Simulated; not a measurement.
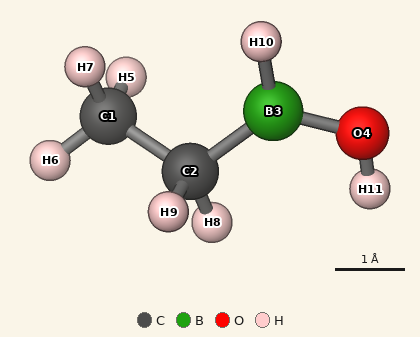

**Figure 1.** The structure as given in the input (ball-and-stick view, seen at a tilt; atoms are numbered from 1 in the order of the input).

## C₂H₇BO: single-point calculation

C₂H₇BO, multiplicity 3, computed with PBE-QIDH/def2-SVP, UKS.

The geometry is that of the parent species in another charge or spin state. The geometry comes from this level: PBE0-D4/def2-TZVP.

**Input**
```yaml
crystal:
  periodic: [false, false, false]
  atoms:
    - symbol: C
      position_ang: [-0.556200, 1.314000, 0.194100]
    - symbol: C
      position_ang: [-0.148100, -0.126400, 0.498700]
    - symbol: B
      position_ang: [0.844200, -0.749700, -0.545000]
    - symbol: O
      position_ang: [0.775200, -2.034600, -0.968200]
    - symbol: H
      position_ang: [-1.123600, 1.378600, -0.737900]
    - symbol: H
      position_ang: [-1.178100, 1.737200, 0.986300]
    - symbol: H
      position_ang: [0.322300, 1.954000, 0.082400]
    - symbol: H
      position_ang: [-1.037300, -0.754700, 0.640300]
    - symbol: H
      position_ang: [0.380300, -0.147700, 1.464300]
    - symbol: H
      position_ang: [1.748300, -0.108300, -1.010000]
    - symbol: H
      position_ang: [0.038500, -2.519500, -0.584400]
basis:
  gaussian: {orbitals: def2-SVP}
magnetization: {spin_polarized: true, initial_magnetization: 2}
hamiltonian: {xc: {name: PBE-QIDH}}
correlation: {frozen_orbitals: {B: 1, C: 1, H: 0, O: 1}}
accuracy: high
output: {orbitals: {seedname: orbitals}}
```

Hardware: 1 thread of Arm Neoverse V1, 24 GiB of memory available, shared host.

Launched with:
```bash
dft run input.yaml --threads 1 --pin off --max-ram 3480MiB --events-out events.jsonl --progress --plain --runs-dir runs
```

**The program's output**
```
Functional definition: PBE-QIDH
  name "PBE-QIDH"
  parameter a = 3^(-1/3)
  parameter c = 1/3
  exchange = (1 - a)*pbe_x + a*exact_x
  correlation = (1 - c)*pbe_c + c*(mp2_os + mp2_ss)
2237 factors; integrals over basis functions are off by at most 7.9e-9 eV
mean field evaluation 1: about -4885.4095 eV, gradient 2.8e1 eV
mean field evaluation 2: about -4885.4956 eV, gradient 2.7e1 eV
mean field evaluation 4: about -4889.0348 eV, gradient 3.3e0 eV
mean field evaluation 8: about -4889.1177 eV, gradient 1.9e-1 eV
mean field evaluation 16: about -4889.1186 eV, gradient 3.5e-3 eV
mean field evaluation 32: about -4889.1186 eV, gradient 2.5e-6 eV
mean field -4889.11855276 eV, -179.6717928502 hartree, gradient 9.8e-8 eV, S^2 2.009432; 2 other end points of the search recorded, 0 dependent functions left out
4 core orbitals not correlated: weight in the atoms' cores, before any rotation towards them, 1.000 or more for the frozen orbitals, at most 0.000 for the correlated occupied ones
reference -4889.11855385 eV, -179.6717928905 hartree; 13, 11 occupied and 74, 76 virtual orbitals, 2237 factors
second order -17.42852316 eV of doubles, -0.00000000 eV of singles
Total energy: -4894.92806157 eV, -179.8852883614 hartree
```

**Key numbers**

```json
{"quantity": "outcome", "value": "converged"}
{"quantity": "total energy", "value": "−179.885288 hartree"}
{"quantity": "SCF energy", "value": "−179.671793 hartree"}
{"quantity": "basis functions", "value": "91"}
{"quantity": "⟨S²⟩", "value": "2.009"}
{"quantity": "SCF solution under orbital rotations", "value": "stable"}
{"quantity": "HOMO (either spin)", "value": "−3.87 eV"}
{"quantity": "LUMO (either spin)", "value": "−3.99 eV"}
{"quantity": "wall time", "value": "22 s"}
{"quantity": "peak memory", "value": "0.41 GiB"}
```
